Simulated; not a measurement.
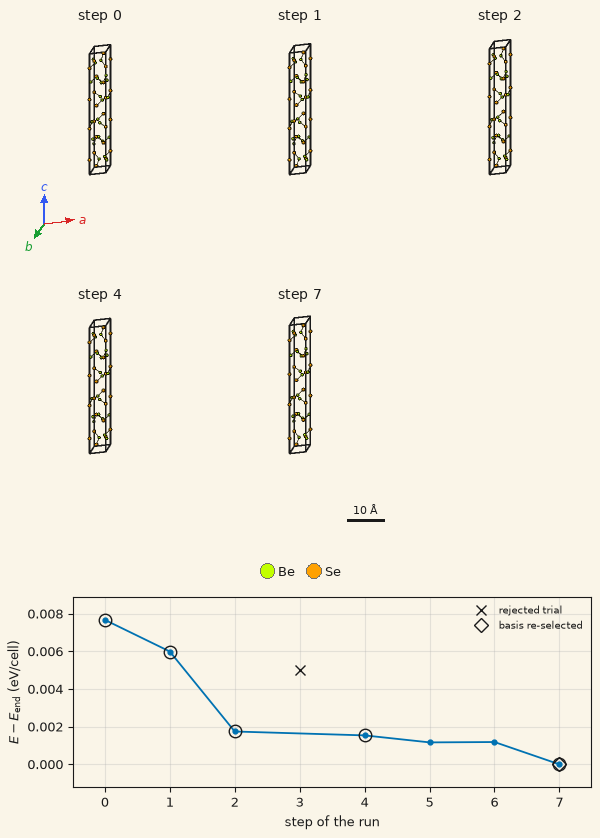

Frames of a relaxation of solid Be3Se2 (built on the corundum_167 type), marked on the history of the run. The picture is a ball-and-stick view of the conventional cell (3 times the calculation's cell), seen from a free direction. Lengths and directions refer to the drawn axes.

Case: corundum type (R-3c, No. 167).

All numbers below come from DFT PBE, scalar-relativistic, plane waves, PAW.

The input:
```yaml
crystal:
  lattice:
    - [2.2956415638, 1.3253892748, 12.3793583342]
    - [-2.2956415638, 1.3253892748, 12.3793583342]
    - [0.0, -2.6507785496, 12.3793583342]
  atoms:
    - { symbol: Be, position: [0.5208057446, 0.9791942554, 0.25] }
    - { symbol: Be, position: [0.25, 0.5208057446, 0.9791942554] }
    - { symbol: Be, position: [0.9791942554, 0.25, 0.5208057446] }
    - { symbol: Be, position: [0.4791942554, 0.0208057446, 0.75] }
    - { symbol: Be, position: [0.75, 0.4791942554, 0.0208057446] }
    - { symbol: Be, position: [0.0208057446, 0.75, 0.4791942554] }
    - { symbol: Se, position: [0.3796678758, 0.3796678758, 0.3796678758] }
    - { symbol: Se, position: [0.1203321242, 0.1203321242, 0.1203321242] }
    - { symbol: Se, position: [0.6203321242, 0.6203321242, 0.6203321242] }
    - { symbol: Se, position: [0.8796678758, 0.8796678758, 0.8796678758] }
basis:
  ecutwfc: 420
kpoints:
  mp_grid: { grid: [6, 6, 6] }
hamiltonian:
  xc: pbe
scf:
  occupations: { method: gaussian, width: 0.02 }
output:
  forces: true
  stress: true
  eigenvalues: true
relax:
  adjacent_minimum: "off"
  f_tol: 0.01
  max_steps: 80
  cell: { stress_tol: 0.05 }
```

Command:
```bash
dft run input.yaml --threads 1 --pin off --max-ram 2560MiB --backend cpu --events-out ev --progress --plain --runs-dir out
```

Question: Describe the path.

Answer: The energy falls by 7.7 meV per cell of the calculation in 5 accepted moves (7 points after the start). The largest force component goes from 0.0055 to 0.0013 eV/Å. Pressure: 0.09 GPa at the start and 0.01 GPa at the end. The line search rejected the trial step at point 3 of the run, counted from 0. At 1 point the geometry stayed and the basis and grid were re-selected for the new cell (energy shift of 1.2 meV per cell of the calculation at most each time). The largest moves relative to the cell, 0.078 Å, are those of Se7, Se8, Se9 and Se10. Se9 goes along −c. Largest moves by element: Se 0.078 Å, Be 0.002 Å. The volume changes by +5.7 %, with a = b 4.591 → 4.580 Å (−0.2 %), c 37.138 → 39.447 Å (+6.2 %). The space group stays R-3c (No. 167). The run took 92 s on 1 thread of Intel(R) Xeon(R) 6975P-C (Granite Rapids), with other jobs on the host, peak memory 0.67 GiB. Energy changes below include the shifts from bases selected anew. From step 0 to 1: volume +0.7 %, energy −1.7 meV per cell of the calculation. From step 1 to 2: Se atoms move most (0.05 Å), volume +3.3 %, energy −4.2 meV per cell of the calculation. From step 2 to 4: volume +0.1 %, energy −0.2 meV per cell of the calculation. From step 4 to 7: Se atoms move most (0.02 Å), volume +1.5 %, energy −1.5 meV per cell of the calculation.

```
step  E − E(0), meV/atom  largest force component, eV/Å  pressure, GPa  volume, Å³/atom                      note
   0                0.00                         0.0055           0.09           22.599                          
   1               -0.17                         0.0033           0.06           22.766                          
   2               -0.59                         0.0167           0.04           23.517                          
   3               -0.27                         0.1261          -0.39           23.653                  rejected
   4               -0.61                         0.0006           0.00           23.544                          
   5               -0.65                         0.0017           0.00           23.794                          
   6               -0.65                         0.0013           0.01           23.890                          
   7               -0.77                         0.0013           0.01           23.890  same geometry, new basis
```
